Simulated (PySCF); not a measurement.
# Excited-state calculation, with input and output: NH₃

System: NH₃ (ammonia).
Method: TDDFT PBE0/def2-SVPD, vertical, gas phase, core orbitals frozen in the response (PySCF 2.14.0).

The geometry comes from this level: GFN2-xTB.

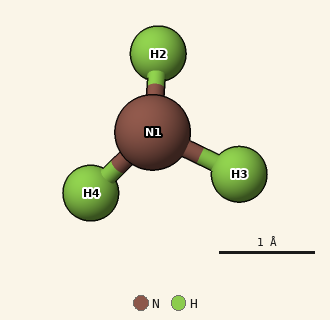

*The structure (ball-and-stick view, seen at a tilt; atoms are numbered from 1 in the order of the input).*

Bond lengths as drawn: H–N 1.01 Å.

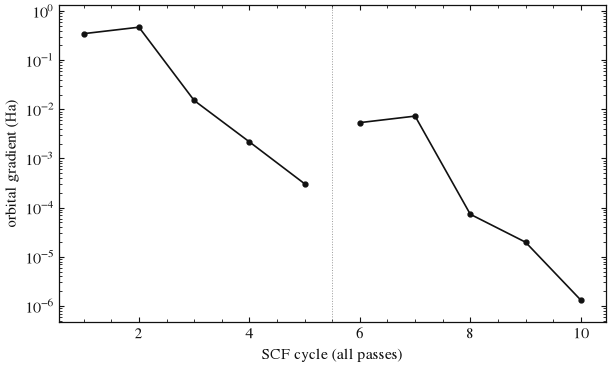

*Convergence of the self-consistent field: orbital gradient against the SCF cycle. The dotted line marks the change from a coarse to the final integration grid.*

The first 5 cycles use a coarse grid, the final grid takes over at cycle 6, and the field converges after 10 cycles in all.

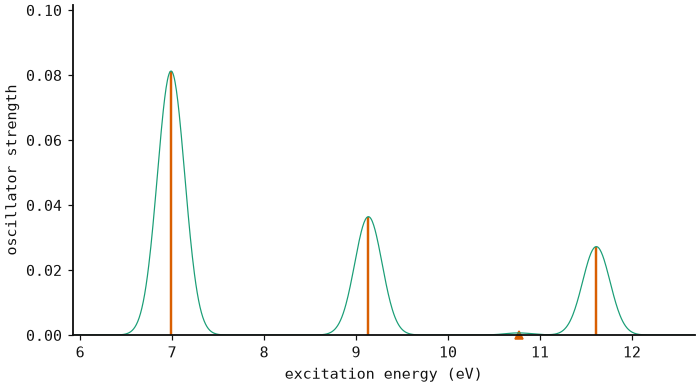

*Computed excitations as sticks (degenerate states added up, dark ones marked on the axis), with a Gaussian envelope of 0.35 eV full width at half maximum, scaled to the tallest.*

Of the 6 states the lowest lies at 6.99 eV (f = 0.081); the strongest line is at 6.99 eV, or 177 nm (f = 0.081).

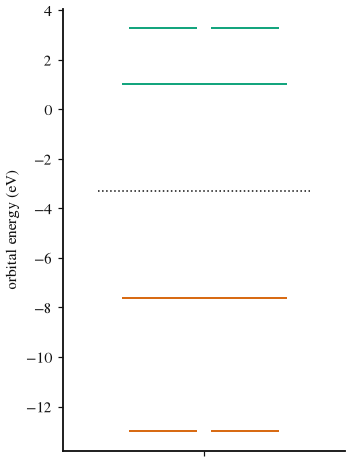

*Orbital energies near the frontier; the dotted line parts filled from empty levels, and levels within 0.02 eV of each other stand side by side.*

Highest filled −7.63 eV, lowest empty 1.01 eV, 8.64 eV apart.

The input and output of the run follow.

## Input
```
{"job": {"kind": "uv", "xc": "PBE0", "basis": "def2-SVPD", "nstates": 6, "ntriplets": 2}, "charge": 0, "multiplicity": 1}
N      0.005567     0.002694     0.269341
H      0.924501    -0.196064    -0.106804
H     -0.630350    -0.700539    -0.086466
H     -0.289484     0.898682    -0.098925
```

The first line tells a small driver script what to run in PySCF; the rest is the geometry in Å.

Run as:
```bash
OMP_NUM_THREADS=1 python <driver script> task.json out
```

## Log
```
coarse grid: 2928 points
cycle   1  E = -56.4239767862  dE = -9.691e-02  |g| = 3.460e-01  |ddm| = 1.800e+00
cycle   2  E = -56.4027667183  dE =  2.121e-02  |g| = 4.682e-01  |ddm| = 1.076e+00
cycle   3  E = -56.4515863163  dE = -4.882e-02  |g| = 1.513e-02  |ddm| = 5.255e-01
cycle   4  E = -56.4516357983  dE = -4.948e-05  |g| = 2.178e-03  |ddm| = 1.325e-02
cycle   5  E = -56.4516367776  dE = -9.793e-07  |g| = 3.057e-04  |ddm| = 4.679e-03
final grid: 27112 points
cycle   6  E = -56.4534454543  dE = -3.858e-06  |g| = 5.362e-03  |ddm| = 1.669e-02
cycle   7  E = -56.4534403719  dE =  5.082e-06  |g| = 7.276e-03  |ddm| = 1.276e-02
cycle   8  E = -56.4534517094  dE = -1.134e-05  |g| = 7.327e-05  |ddm| = 7.649e-03
cycle   9  E = -56.4534517107  dE = -1.305e-09  |g| = 1.983e-05  |ddm| = 1.052e-04
cycle  10  E = -56.4534517108  dE = -1.090e-10  |g| = 1.319e-06  |ddm| = 2.522e-05
converged SCF energy = -56.4534517108

Static polarisability (au): isotropic 13.292, principal 13.123 13.125 13.627

Singlet excitations
state   eV       nm        f      main configurations
  1   6.9888    177.4   0.08125   H->L 1.00
  2   9.1344    135.7   0.01822   H->L+1 0.99
  3   9.1346    135.7   0.01821   H->L+2 0.99
  4  10.7672    115.1   0.00033   H->L+3 0.99
  5  10.7678    115.1   0.00033   H->L+4 0.99
  6  11.6130    106.8   0.02722   H->L+5 0.93

Triplet excitations (Tamm-Dancoff, eV): 6.5002 8.6321
```

## Summary

- outcome: converged
- total energy: −56.453452 hartree
- HOMO: −7.63 eV
- LUMO: 1.01 eV
- dipole moment: 1.51 D
- mean polarisability: 13.29 a.u.
- lowest singlet excitation: 6.99 eV
- hardware: 1 CPU thread, shared host
- wall time: 0.56 s
- peak memory: 0.25 GiB

Hardware used: one thread of Arm Neoverse V2. The machine was shared with other jobs.
